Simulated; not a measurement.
# Ag(100) / 5 layers LiF / Ag(100) under bias

Aim: the current through Ag(100) / 5 layers LiF / Ag(100) against voltage, with the density solved under bias.

Program: an electronic-structure code. Level of theory: plane-wave DFT, PBE+D3(BJ), PAW files; relaxation of a short slab with its lowest layers held; PAW set soft_1, in the first sound run; inputs show where later runs differ. Results are calculated unless marked as measured.

## (1) The starting structure

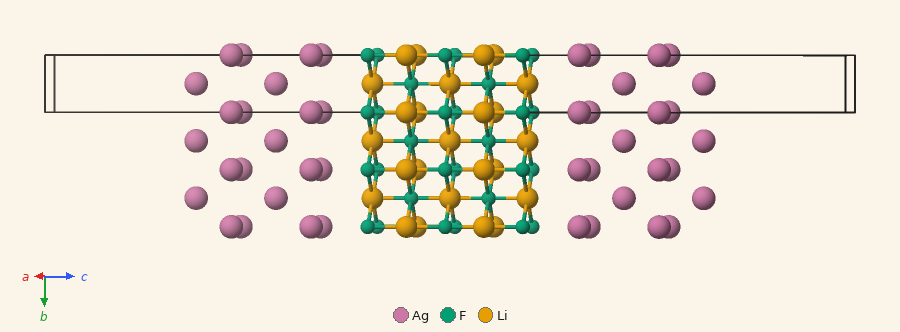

The starting structure, seen from the side, with the c axis across the page (silver pink, fluorine teal, lithium orange). 1×3×1 cells are drawn. Some periodic images of atoms are drawn too.

The cell holds 18 atoms: 8 Ag, 5 F and 5 Li. Cell: a = 2.889 Å, b = 2.889 Å, c = 40.992 Å, α = 90.0°, β = 90.0°, γ = 90.0°. It derives from LiF and Ag. Vacuum lies along c.

## (2) Relaxation of a short slab

The distances at the junction aren't known in advance. A short slab of four layers a side finds them cheaply; its lowest layers are held. D3(BJ) dispersion is added in case the barrier binds weakly; it also acts between the metal's atoms, where it tends to overbind.

Input file input.yaml:

```yaml
crystal:
  lattice:
    - [2.8893797293, 0.0, 0.0]
    - [0.0, 2.8893797293, 0.0]
    - [0.0, 0.0, 40.9919737947]
  atoms:
    - { symbol: Ag, position: [0.5, 0.5, 0.146370117] }
    - { symbol: Ag, position: [0.0, 0.0, 0.1962115813] }
    - { symbol: Ag, position: [0.5, 0.5, 0.2460530457] }
    - { symbol: Ag, position: [0.0, 0.0, 0.29589451] }
    - { symbol: F, position: [0.0, 0.0, 0.3666400665] }
    - { symbol: Li, position: [0.5, 0.5, 0.3666400665] }
    - { symbol: F, position: [0.5, 0.5, 0.4150237686] }
    - { symbol: Li, position: [0.0, 0.0, 0.4150237686] }
    - { symbol: F, position: [0.0, 0.0, 0.4634074708] }
    - { symbol: Li, position: [0.5, 0.5, 0.4634074708] }
    - { symbol: F, position: [0.5, 0.5, 0.5117911729] }
    - { symbol: Li, position: [0.0, 0.0, 0.5117911729] }
    - { symbol: F, position: [0.0, 0.0, 0.560174875] }
    - { symbol: Li, position: [0.5, 0.5, 0.560174875] }
    - { symbol: Ag, position: [0.0, 0.0, 0.6309204315] }
    - { symbol: Ag, position: [0.5, 0.5, 0.6807618958] }
    - { symbol: Ag, position: [0.0, 0.0, 0.7306033602] }
    - { symbol: Ag, position: [0.5, 0.5, 0.7804448245] }
kpoints:
  mp_grid: { grid: [9, 9, 1] }
hamiltonian:
  xc: pbe
  dispersion: d3bj
  pseudopotentials: { kind: paw, paw: { folder: soft_1 } }
scf:
  occupations: { method: fermi_dirac, width: 0.1 }
relax:
  f_tol: 0.03
  max_steps: 80
  constraints: [{ sites: [0, 1] }]
output:
  write_potential: true
  write_density: true
  volumetric_format: npy
```

Started as:

```console
$ dft run input.yaml --threads 4 --pin off --max-ram 15360MiB --backend cpu --events-out ev --progress --plain --runs-dir out
```

Numbers of over 12 decimals in the logs are rounded to 6 here.

Output:

```text
Warning: crystal.symmetry: narrowed to the stabiliser of the relax constraints — unitary ops 16 → 8; lowered at sites 0, 1, 16, 17 (the operations that carried what is held of a site onto what its image site leaves free; the constrained walk keeps no symmetry that its constraints do not admit)
Engine: dft, x86_64-unknown-linux-gnu
Pseudopotentials: kind: paw
Pseudopotential: Ag, paw, valence charge 19, recommended cutoff 420 eV (normal), soft_1/Ag.paw
Pseudopotential: F, paw, valence charge 7, recommended cutoff 420 eV (normal), soft_1/F.paw
Pseudopotential: Li, paw, valence charge 3, recommended cutoff 420 eV (normal), soft_1/Li.paw
Functional definition: PBE
  parameter kappa = 0.804
  parameter beta = 0.066725
  exchange = pbe_x(kappa = kappa, mu = beta*pi^2/3)
  correlation = pbe_c(beta = beta)
Crystal: 18 atoms, lattice volume = 342.222 Å³
Basis set: ecut = 420 eV, 6637 PW (Γ), exchange–correlation on 40×40×576 points (8 copies of the dense FFT grid, shifted against one another)
Bands: 122, of which v1, the nominal top of the filled ones, is band 101 counted from 1 (100 counted from 0)
Symmetry: 8 space group operations
k-points: 15 of 81
Non-local potential: Ag, projectors of the file, l = 0: 3, l = 1: 2, l = 2: 2, l = 3: 1
Non-local potential: F, projectors of the file, l = 0: 2, l = 1: 2, l = 2: 1
Non-local potential: Li, projectors of the file, l = 0: 3, l = 1: 2, l = 2: 1
PAW form: soft (Blöchl's): semilocal exchange-correlation on the pseudo side does not see the compensation charge
PAW one-centre angular grid: Ag, 590 points (default); XC on 64 Gauss nodes
PAW one-centre angular grid: F, 110 points (default); XC on 64 Gauss nodes
PAW one-centre angular grid: Li, 110 points (default); XC on 96 Gauss nodes
Initial density: superposition of atomic densities (neutral atoms: chi_scale 0, normalization atom)
Initial wavefunctions: pseudopotential atomic-orbital guess
Functional: x = pbe(κ = 0.804, μ = 0.219515), c = pbe(β = 0.066725)
SCF iter   1: F=—  HF=-65815.228314 eV  |F-HF|=—  |Δ(HF+E_count)|=         —  Δρ=7.21e-2  dr2=3.87e1  ethr=3.10e-3  ⟨swp⟩=8.1  Hψ=7746  notcnv=0  defer=37
preconditioner: auto → LDOS  [metal: Δε(μ)=0.047 eV  Ē_g=9.910 eV  σ=0.100 eV  W_gap=0.12  n_scr=100 (ndim 8)  ℏωp=21.8 eV  f_vac=0.296  D(μ)=3.31/eV (n_scr^D=16)  β→1.0]
SCF iter   2: F=—  HF=-65814.499019 eV  |F-HF|=—  |Δ(HF+E_count)|=   7.29e-1  Δρ=8.06e-2  dr2=1.74e1  ethr=3.10e-3  ⟨swp⟩=3.1  Hψ=4740  notcnv=0  defer=143
SCF iter   3: F=—  HF=-65809.376755 eV  |F-HF|=—  |Δ(HF+E_count)|=    5.12e0  Δρ=1.12e-2  dr2=6.03e-1  ethr=3.10e-3  ⟨swp⟩=2.7  Hψ=3981  notcnv=0  defer=159
SCF iter   4: F=—  HF=-65809.311703 eV  |F-HF|=—  |Δ(HF+E_count)|=   6.51e-2  Δρ=1.00e-2  dr2=2.70e-1  ethr=2.99e-4  ⟨swp⟩=2.1  Hψ=3207  notcnv=0  defer=177
SCF iter   5: F=—  HF=-65809.240294 eV  |F-HF|=—  |Δ(HF+E_count)|=   7.14e-2  Δρ=1.45e-3  dr2=2.15e-2  ethr=1.34e-4  ⟨swp⟩=2.1  Hψ=2920  notcnv=0  defer=163
SCF iter   6: F=—  HF=-65809.238002 eV  |F-HF|=—  |Δ(HF+E_count)|=   2.29e-3  Δρ=7.48e-4  dr2=2.61e-3  ethr=1.06e-5  ⟨swp⟩=2.1  Hψ=2807  notcnv=0  defer=159
SCF iter   7: F=—  HF=-65809.238639 eV  |F-HF|=—  |Δ(HF+E_count)|=   6.37e-4  Δρ=4.50e-4  dr2=7.80e-4  ethr=1.29e-6  ⟨swp⟩=2.0  Hψ=2682  notcnv=0  defer=159
SCF iter   8: F=—  HF=-65809.238642 eV  |F-HF|=—  |Δ(HF+E_count)|=   2.62e-6  Δρ=1.85e-4  dr2=2.50e-4  ethr=3.86e-7  ⟨swp⟩=2.0  Hψ=2947  notcnv=0  defer=161
SCF iter   9: F=—  HF=-65809.238624 eV  |F-HF|=—  |Δ(HF+E_count)|=   1.82e-5  Δρ=4.90e-5  dr2=4.38e-5  ethr=1.24e-7  ⟨swp⟩=2.0  Hψ=2478  notcnv=0  defer=161
SCF iter  10: F=-65809.238621 eV  HF=-65809.238624 eV  |F-HF|=3.63e-6  |Δ(HF+E_count)|=   4.93e-7  Δρ=4.20e-5  dr2=5.31e-6  ethr=1.11e-8  ⟨swp⟩=11.2  Hψ=15644  notcnv=0
SCF 1 converged in 10 iterations: F = -65809.238621 eV  dr2 = 5.31e-6
  greatest PAW one-centre occupation: 1.001 electrons in one spin orbital (limit 2), on the Ag atom at site 16 (counted from 0), in its partial waves of l = 0
relax step   1: F+E_penalty+E_count = -65809.23862060 eV  Δ(F+E_penalty+E_count) = +0.000e0 eV  max|allowed force component| = 1.958e-1 eV/Å  Δτ_max = 0.0000 Å  (10 SCF iters, dr2 threshold 2.25e-5 eV, accepted)
Initial density: handed on by an earlier stage of this run
Initial wavefunctions: those handed on with the density
iter 1 solved again at ethr=1.09e-4 eV; its pass at ethr=3.10e-3 eV (dr2=2.21e-1 eV) is discarded
SCF iter   1: F=—  HF=-65809.310794 eV  |F-HF|=—  |Δ(HF+E_count)|=         —  Δρ=5.95e-3  dr2=2.32e-1  ethr=1.09e-4  ⟨swp⟩=1.7  Hψ=6883  notcnv=0  defer=119
preconditioner: auto → LDOS  [metal: Δε(μ)=0.043 eV  Ē_g=11.801 eV  σ=0.100 eV  W_gap=0.11  n_scr=100 (ndim 8)  ℏωp=22.7 eV  f_vac=0.305  D(μ)=2.16/eV (n_scr^D=12)  β→1.0]
SCF iter   2: F=—  HF=-65809.295080 eV  |F-HF|=—  |Δ(HF+E_count)|=   1.57e-2  Δρ=5.46e-3  dr2=1.75e-1  ethr=1.09e-4  ⟨swp⟩=2.2  Hψ=3227  notcnv=0  defer=119
SCF iter   3: F=—  HF=-65809.257579 eV  |F-HF|=—  |Δ(HF+E_count)|=   3.75e-2  Δρ=1.42e-3  dr2=9.13e-3  ethr=8.67e-5  ⟨swp⟩=2.0  Hψ=3134  notcnv=0  defer=135
SCF iter   4: F=—  HF=-65809.256201 eV  |F-HF|=—  |Δ(HF+E_count)|=   1.38e-3  Δρ=6.03e-4  dr2=1.67e-3  ethr=4.52e-6  ⟨swp⟩=2.8  Hψ=3241  notcnv=0  defer=135
SCF iter   5: F=—  HF=-65809.255868 eV  |F-HF|=—  |Δ(HF+E_count)|=   3.33e-4  Δρ=1.94e-4  dr2=3.34e-4  ethr=8.26e-7  ⟨swp⟩=2.0  Hψ=2474  notcnv=0  defer=135
SCF iter   6: F=—  HF=-65809.255845 eV  |F-HF|=—  |Δ(HF+E_count)|=   2.28e-5  Δρ=6.46e-5  dr2=2.76e-5  ethr=1.66e-7  ⟨swp⟩=2.0  Hψ=2438  notcnv=0  defer=135
SCF iter   7: F=-65809.255842 eV  HF=-65809.255842 eV  |F-HF|=4.08e-7  |Δ(HF+E_count)|=   2.75e-6  Δρ=1.23e-5  dr2=1.09e-6  ethr=1.19e-9  ⟨swp⟩=9.4  Hψ=14516  notcnv=0
SCF 2 converged in 7 iterations: F = -65809.255842 eV  dr2 = 1.09e-6
  greatest PAW one-centre occupation: 1.001 electrons in one spin orbital (limit 2), on the Ag atom at site 15 (counted from 0), in its partial waves of l = 0
relax step   2: F+E_penalty+E_count = -65809.25584205 eV  Δ(F+E_penalty+E_count) = -1.722e-2 eV  max|allowed force component| = 7.291e-2 eV/Å  Δτ_max = 0.1988 Å  (7 SCF iters, dr2 threshold 2.40e-6 eV, accepted)
SCF iter   1: F=—  HF=-65809.271983 eV  |F-HF|=—  |Δ(HF+E_count)|=         —  Δρ=2.41e-3  dr2=3.28e-2  ethr=2.00e-4  ⟨swp⟩=4.3  Hψ=4042  notcnv=0  defer=161
preconditioner: auto → LDOS  [metal: Δε(μ)=0.063 eV  Ē_g=11.879 eV  σ=0.100 eV  W_gap=0.15  n_scr=100 (ndim 8)  ℏωp=22.7 eV  f_vac=0.306  D(μ)=2.19/eV (n_scr^D=14)  β→1.0]
SCF iter   2: F=—  HF=-65809.268890 eV  |F-HF|=—  |Δ(HF+E_count)|=   3.09e-3  Δρ=1.95e-3  dr2=1.91e-2  ethr=1.62e-5  ⟨swp⟩=2.0  Hψ=3465  notcnv=0  defer=157
SCF iter   3: F=—  HF=-65809.264257 eV  |F-HF|=—  |Δ(HF+E_count)|=   4.63e-3  Δρ=6.70e-4  dr2=1.61e-3  ethr=9.43e-6  ⟨swp⟩=2.0  Hψ=2903  notcnv=0  defer=157
SCF iter   4: F=—  HF=-65809.263893 eV  |F-HF|=—  |Δ(HF+E_count)|=   3.64e-4  Δρ=1.93e-4  dr2=1.38e-4  ethr=7.95e-7  ⟨swp⟩=2.0  Hψ=2891  notcnv=0  defer=157
SCF iter   5: F=—  HF=-65809.263882 eV  |F-HF|=—  |Δ(HF+E_count)|=   1.04e-5  Δρ=3.85e-5  dr2=1.86e-5  ethr=6.81e-8  ⟨swp⟩=2.3  Hψ=2876  notcnv=0  defer=157
SCF iter   6: F=—  HF=-65809.262799 eV  |F-HF|=—  |Δ(HF+E_count)|=   1.08e-3  Δρ=2.23e-5  dr2=3.93e-6  ethr=9.20e-9  ⟨swp⟩=2.0  Hψ=2718  notcnv=0  defer=157
SCF iter   7: F=—  HF=-65809.262799 eV  |F-HF|=—  |Δ(HF+E_count)|=   1.38e-7  Δρ=7.19e-6  dr2=4.09e-7  ethr=1.94e-9  ⟨swp⟩=2.0  Hψ=2542  notcnv=0  defer=157
SCF iter   8: F=-65809.262799 eV  HF=-65809.262799 eV  |F-HF|=2.33e-8  |Δ(HF+E_count)|=   8.89e-8  Δρ=3.36e-6  dr2=4.38e-8  ethr=4.95e-11  ⟨swp⟩=9.5  Hψ=11856  notcnv=0
SCF 3 converged in 8 iterations: F = -65809.262799 eV  dr2 = 4.38e-8
relax step   3: F+E_penalty+E_count = -65809.26279859 eV  Δ(F+E_penalty+E_count) = -6.957e-3 eV  max|allowed force component| = 3.079e-2 eV/Å  Δτ_max = 0.0606 Å  (8 SCF iters, accepted)
[...]
relax step   4: F+E_penalty+E_count = -65809.26659493 eV  Δ(F+E_penalty+E_count) = -3.796e-3 eV  max|allowed force component| = 2.197e-2 eV/Å  Δτ_max = 0.1004 Å  (9 SCF iters, accepted)
[...]
relax step   5: F+E_penalty+E_count = -65809.26840492 eV  Δ(F+E_penalty+E_count) = -1.810e-3 eV  max|allowed force component| = 2.663e-2 eV/Å  Δτ_max = 0.0851 Å  (9 SCF iters, accepted)
SCF iter   1: F=—  HF=-65809.273225 eV  |F-HF|=—  |Δ(HF+E_count)|=         —  Δρ=1.53e-3  dr2=1.43e-2  ethr=6.82e-5  ⟨swp⟩=4.1  Hψ=3890  notcnv=0  defer=144
preconditioner: auto → LDOS  [metal: Δε(μ)=0.057 eV  Ē_g=11.921 eV  σ=0.100 eV  W_gap=0.14  n_scr=100 (ndim 8)  ℏωp=22.7 eV  f_vac=0.310  D(μ)=2.27/eV (n_scr^D=14)  β→1.0]
SCF iter   2: F=—  HF=-65809.271887 eV  |F-HF|=—  |Δ(HF+E_count)|=   1.34e-3  Δρ=1.22e-3  dr2=8.07e-3  ethr=7.10e-6  ⟨swp⟩=2.1  Hψ=3410  notcnv=0  defer=150
SCF iter   3: F=—  HF=-65809.270029 eV  |F-HF|=—  |Δ(HF+E_count)|=   1.86e-3  Δρ=4.22e-4  dr2=6.99e-4  ethr=3.99e-6  ⟨swp⟩=2.0  Hψ=2922  notcnv=0  defer=150
SCF iter   4: F=—  HF=-65809.269896 eV  |F-HF|=—  |Δ(HF+E_count)|=   1.34e-4  Δρ=1.24e-4  dr2=7.71e-5  ethr=3.46e-7  ⟨swp⟩=2.5  Hψ=3176  notcnv=0  defer=150
SCF iter   5: F=—  HF=-65809.269007 eV  |F-HF|=—  |Δ(HF+E_count)|=   8.88e-4  Δρ=3.42e-5  dr2=1.56e-5  ethr=3.82e-8  ⟨swp⟩=2.3  Hψ=3156  notcnv=0  defer=150
SCF iter   6: F=—  HF=-65809.269007 eV  |F-HF|=—  |Δ(HF+E_count)|=   5.66e-7  Δρ=1.15e-5  dr2=1.38e-6  ethr=7.70e-9  ⟨swp⟩=2.0  Hψ=2518  notcnv=0  defer=150
SCF iter   7: F=-65809.269007 eV  HF=-65809.269007 eV  |F-HF|=2.28e-8  |Δ(HF+E_count)|=   5.93e-8  Δρ=3.98e-6  dr2=8.47e-8  ethr=4.95e-11  ⟨swp⟩=8.0  Hψ=13043  notcnv=0
SCF 6 converged in 7 iterations: F = -65809.269007 eV  dr2 = 8.47e-8
  greatest PAW one-centre occupation: 1.001 electrons in one spin orbital (limit 2), on the Ag atom at site 2 (counted from 0), in its partial waves of l = 0
relax step   6: F+E_penalty+E_count = -65809.26900677 eV  Δ(F+E_penalty+E_count) = -6.019e-4 eV  max|allowed force component| = 1.219e-2 eV/Å  Δτ_max = 0.0337 Å  (7 SCF iters, accepted)
NSCF: frozen V_eff on 15 k-points
the band table was solved once a step of the walk had ended and its energy, with any forces and stress, was formed, with the checks that follow a solve (9480 applications of the Hamiltonian). They found nothing against the state; the energy, forces and stress were not computed again (output.eigenvalues in the input reference)
WARN: The output density's exchange-correlation potential varies sharply where the density is thin. Do not read a vacuum level from v_tot or v_xc, or from such a field of the output density. On a cell that repeats whose density bears no net charge and no dipole along the vacuum's axis use v_es (v_loc + v_h of the components); under efield.dipole_correction with no amplitude use v_es + v_field, which holds any externa [...]
SCF converged after 7 iterations
Free energy (F): -65809.269007 eV
Harris-Foulkes:  -65809.269007 eV  (|F-HF|=2.28e-8)
Internal energy: -65809.195906 eV  (E = F + TS)
E sigma→0 (E₀):  -65809.232456 eV
Entropy (-TS):   -0.073101 eV (-4.061 meV/atom)
Fermi energy:    6.737467 eV
--- Per-component energies (eV) ---
  E_band       = -4001.843155
  E_kinetic    = 4821.602780
  E_local      = -247771.949395  (includes V_loc(G=0)·N_el)
  E_nonlocal   = 593.529373
  E_hartree    = 122490.526184
  E_xc         = -1705.369564
  E_vxc        = -2165.788783  (∫ρ·V_xc dr)
  E_paw        = -32792.744341  (= ΣΔE_a)
  E_vpaw       = -4460.241836  (= ΣTr[D̂ρ^β])
  E_aug_tail   = 0.008076  (compensation charges beyond the density's cutoff)
  E_ewald      = 88560.692285
  E_disp       = -5.491305  (pairwise vdW)
  E_smearing   = -0.073101  (= −TS)
  E_closure    = -0.000000  (closes the sum)
  Σ components = -65809.269007   (vs F -65809.269007, Δ=0.00e0)
--- Forces (eV/Å), atoms counted from 1 ---
  atom   1  Ag     0.00000000     0.00000000     0.01203507
  atom   2  Ag    -0.00000000     0.00000000    -0.02137478
  atom   3  Ag     0.00000000     0.00000000     0.00377945
  atom   4  Ag     0.00000000    -0.00000000     0.00360551
  atom   5  F      0.00000000     0.00000000     0.00913915
  atom   6  Li     0.00000000    -0.00000000     0.01132954
  atom   7  F      0.00000000     0.00000000     0.00459449
  atom   8  Li    -0.00000000    -0.00000000    -0.00205298
  atom   9  F     -0.00000000     0.00000000    -0.00737766
  atom  10  Li     0.00000000    -0.00000000     0.00285995
  atom  11  F     -0.00000000     0.00000000    -0.01219262
  atom  12  Li     0.00000000     0.00000000     0.00613018
  atom  13  F     -0.00000000    -0.00000000    -0.00344034
  atom  14  Li    -0.00000000     0.00000000    -0.00695719
  atom  15  Ag    -0.00000000     0.00000000    -0.00427738
  atom  16  Ag    -0.00000000    -0.00000000    -0.00072239
  atom  17  Ag     0.00000000     0.00000000     0.00263662
  atom  18  Ag     0.00000000    -0.00000000     0.00219774
  max |Σ_I F_I| component: 8.76e-5 eV/Å
--- Band table (eV; the first three rows and the last of 15) ---
  k-point 0: bands = [... 97 lower, 3.7987, 3.7987, 3.7992, 3.7992, 4.2208, 4.2215, 6.6670, 6.6694, ... 17 higher]
  k-point 1: bands = [... 97 lower, 3.6572, 3.6580, 3.8289, 3.8293, 4.6522, 4.6527, 7.0082, 7.0105, ... 17 higher]
  k-point 2: bands = [... 97 lower, 3.6743, 3.6745, 3.7921, 3.7924, 5.3877, 5.3887, 7.8552, 7.8573, ... 17 higher]
  k-point 14: bands = [... 97 lower, 8.2346, 8.2357, 9.3764, 9.3775, 9.9663, 9.9682, 11.2446, 11.2470, ... 17 higher]
--- Relaxed structure (6 steps of the walk, 6 accepted, 0 SCFs on fresh bases) ---
  F+E_penalty+E_count = -65809.26900677 eV   max|allowed force component| = 1.219e-2 eV/Å
  atoms:
    - { symbol: Ag, position: [0.5, 0.5, 0.146370] }
    - { symbol: Ag, position: [0.0, 0.0, 0.196212] }
    - { symbol: Ag, position: [0.5, 0.5, 0.246314] }
    - { symbol: Ag, position: [-7.103978434941924e-19, 0.0, 0.295637] }
    - { symbol: F, position: [-1.3687659232273573e-17, 0, 0.361674] }
    - { symbol: Li, position: [0.5, 0.5, 0.361877] }
    - { symbol: F, position: [0.5, 0.5, 0.409981] }
    - { symbol: Li, position: [-1.3886192882349332e-17, 0.0, 0.409986] }
    - { symbol: F, position: [-1.4224862133419804e-17, 0, 0.458247] }
    - { symbol: Li, position: [0.5, 0.5, 0.458219] }
    - { symbol: F, position: [0.5, 0.5, 0.506477] }
    - { symbol: Li, position: [-1.4767247407389517e-17, 0.0, 0.506434] }
    - { symbol: F, position: [-1.5003411243768072e-17, 0.0, 0.554732] }
    - { symbol: Li, position: [0.5, 0.5, 0.554492] }
    - { symbol: Ag, position: [-2.791886284022979e-17, 0, 0.620792] }
    - { symbol: Ag, position: [0.5, 0.5, 0.670121] }
    - { symbol: Ag, position: [-2.850663680127099e-17, 0, 0.720261] }
    - { symbol: Ag, position: [0.5, 0.5, 0.769990] }
```

Elapsed: 68 s, on 4 threads of Intel Xeon Platinum 8488C (Sapphire Rapids), shared host; peak memory 1.4 GiB; 4.4 min of CPU time.

The steps of the relaxation:

| step | energy less that of the first step (eV) | largest force component (eV/Å) |
| --- | --- | --- |
| 1 | 0.0000 | 0.1958 |
| 2 | -0.0172 | 0.0729 |
| 3 | -0.0242 | 0.0308 |
| 4 | -0.0280 | 0.0220 |
| 5 | -0.0298 | 0.0266 |
| 6 | -0.0304 | 0.0122 |

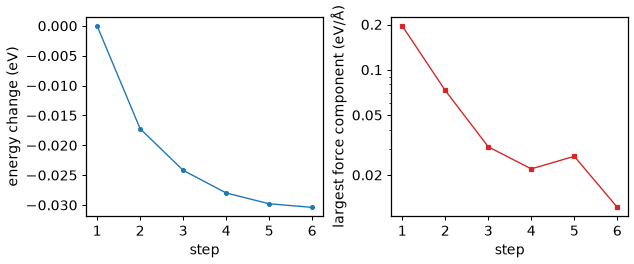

Energy and largest force along the relaxation.

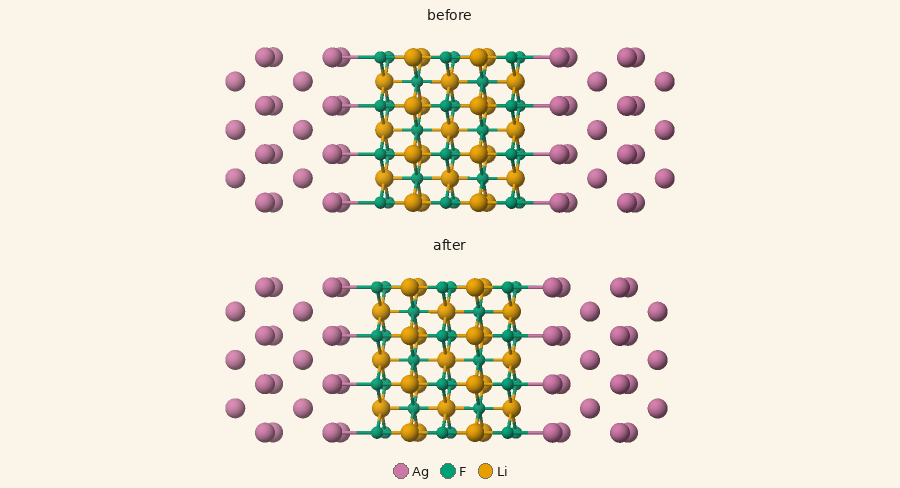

Before and after, at one scale.

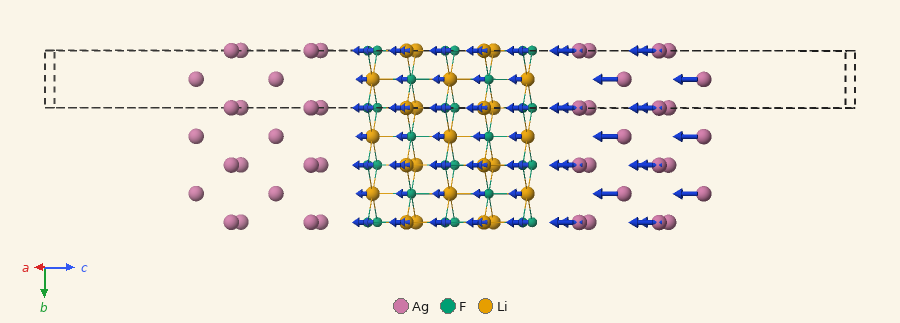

Displacements in the relaxation, exaggerated; the longest in the cell stands for 0.44 Å. 1×3×1 cells are drawn. Some periodic images of atoms are drawn too.

The atoms that moved most (Å):

```
atom     dx     dy      dz  length
Ag16  0.000  0.000  -0.436   0.436
Ag18  0.000  0.000  -0.429   0.429
Ag17  0.000  0.000  -0.424   0.424
Ag15  0.000  0.000  -0.415   0.415
Li14  0.000  0.000  -0.233   0.233
 F13  0.000  0.000  -0.223   0.223
Li12  0.000  0.000  -0.220   0.220
 F11  0.000  0.000  -0.218   0.218
```

This step gave:

```
free energy             : -65809.2690 eV
energy at zero smearing : -65809.2325 eV
Fermi energy            : 6.737 eV
```

The largest force component on a free atom ends at 0.012 eV/Å, under the tolerance of 0.03, after 6 steps.

[end of part 1 of 2]

[Logs are printed without paths, hosts, clocks, repeated set-up lines and the standing remarks that a program may print on its own settings, such as how far it seeks lower states.]

[Hosts, paths, dates, database ids (printed as entryN), source tags and the programs' standing remarks are cut or masked in the printed files.]
